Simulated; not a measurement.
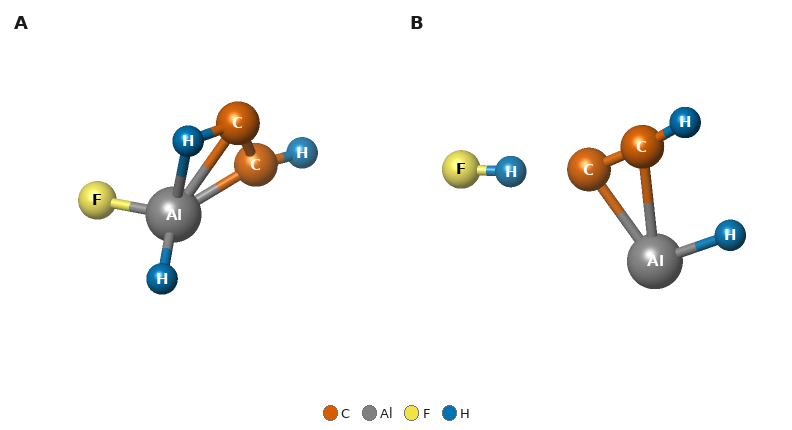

2 stationary structures of one formula. Charge −1, singlet. Geometries: PBE0-D4/def2-TZVPD. Electronic energies: RHF-CCSD(T) (frozen core)/def2-TZVPPD, without zero-point energy. No frequency run is at hand to confirm each as a minimum. Each is one conformer, not always the lowest.

Question: Which is lowest in energy, and by how much?

Answer: A is lowest (C1); B lies 2.068 eV above it (Cs).

Give E(B) − E(A) in eV at these levels too: PBE0-D4/def2-TZVPPD; PBE-D4/def2-TZVPPD; PBE0-D4/def2-TZVPD; B3LYP-D4/def2-TZVPPD; r2SCAN-D4/def2-TZVPPD; RHF-CCSD(T) (frozen core)/def2-TZVPPD; ωB97M-V/def2-TZVPPD.

```
                                level  E(B) − E(A) (eV)
                  PBE0-D4/def2-TZVPPD            +2.074
                   PBE-D4/def2-TZVPPD            +1.920
                   PBE0-D4/def2-TZVPD            +2.095
                 B3LYP-D4/def2-TZVPPD            +2.036
                r2SCAN-D4/def2-TZVPPD            +2.239
RHF-CCSD(T) (frozen core)/def2-TZVPPD            +2.068
                  ωB97M-V/def2-TZVPPD            +2.109
```

Run times: 14 timed runs behind this (inputs of 7 atoms) took 2 to 76 s of wall time each (median 4.2 s), on 2 threads of Arm Neoverse V2. For example: PBE-D4/def2-TZVPPD (2 runs), 2 to 2.4 s each; PBE0-D4/def2-TZVPD relaxation, 76 s. This isn't a like-for-like benchmark. The hosts were shared, so the times are rough. The program was a development build.
